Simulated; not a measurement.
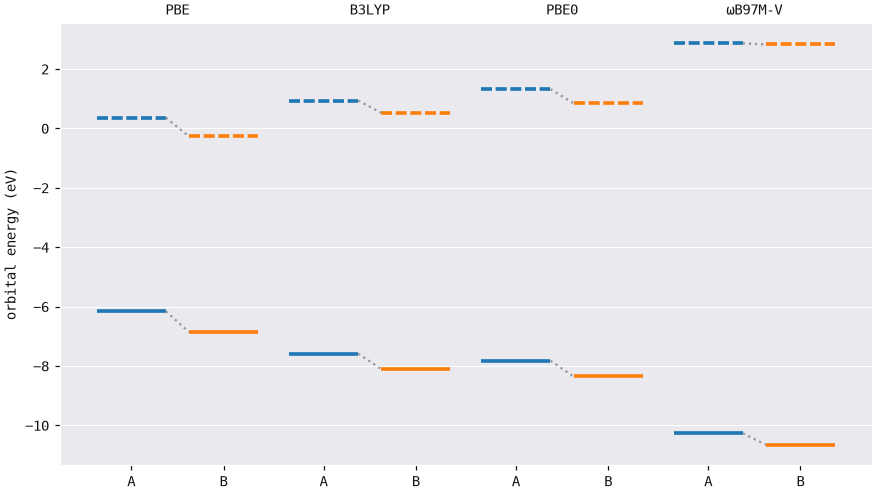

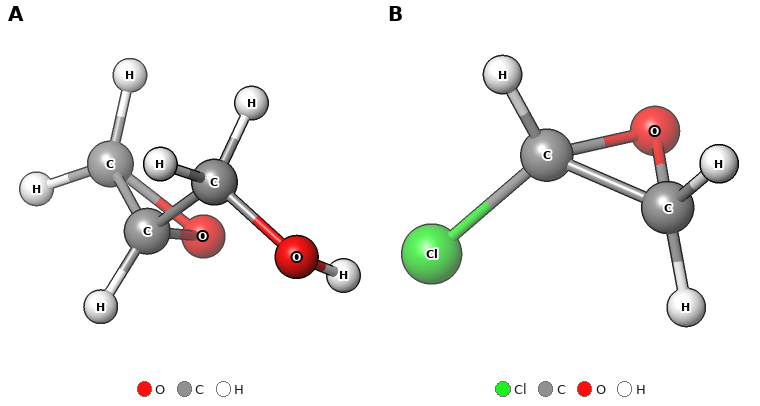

One change: A, C₃H₆O₂ (SMILES OC[C@H]1CO1), becomes B, C₂H₃ClO (SMILES Cl[C@H]1CO1). CH₃O (bound through C) on C is replaced by Cl. HOMO (solid) and LUMO (dashed) computed in def2-TZVPP at PBE0-D4/def2-TZVP geometries, both minima by their frequencies, gas phase. Empty levels above zero depend strongly on the basis.

What does the change do to HOMO and LUMO?

PBE: the HOMO falls by 0.70 eV, the LUMO falls by 0.63 eV, and the separation goes from 6.52 to 6.59 eV. B3LYP: the HOMO falls by 0.52 eV, the LUMO falls by 0.41 eV, and the separation goes from 8.52 to 8.63 eV. PBE0: the HOMO falls by 0.53 eV, the LUMO falls by 0.48 eV, and the separation goes from 9.15 to 9.20 eV. ωB97M-V: the HOMO falls by 0.39 eV, the LUMO falls by 0.03 eV, and the separation goes from 13.13 to 13.49 eV.

Do the functionals agree on the effect?

They agree on the direction for both levels; the HOMO shift lies between −0.70 and −0.39 eV and the LUMO shift between −0.63 and −0.03 eV, while the separations themselves differ by up to 6.9 eV between functionals.

Caveats: one conformer of each flexible molecule.
